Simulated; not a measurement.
# Layer-resolved density of states of O/Al(111)

The density of states of O/Al(111), projected onto the atoms of each layer (PBE, 6 × 6 k-points in the plane). Symbols along the top name the layers, the dashed line is the Fermi level. The brightest or darkest 1 % of values share one colour.

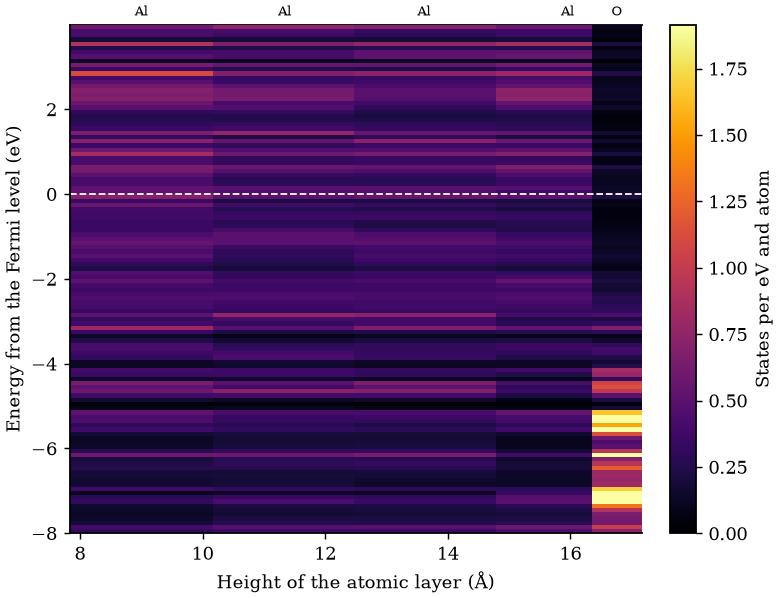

Within 1 eV of the Fermi level the Al layer at 9.0 Å has the most states, 0.48 per eV and atom, and the O layer at 16.8 Å (one atom a cell, where full layers have four) the fewest, 0.11. There is one O atom to 28.4 Å² of surface. O sits on the upper face alone, in fcc hollows; whether it would rather sit elsewhere isn't told here. The lower face is bare.

Unless a measurement is named, the values are calculated.

Run time: 41 s on 2 threads of Arm Neoverse V2, shared host (relaxation of atoms and DOS, PBE, Al16O, 17 atoms, k-mesh 6×6×1, cutoff 420 eV).
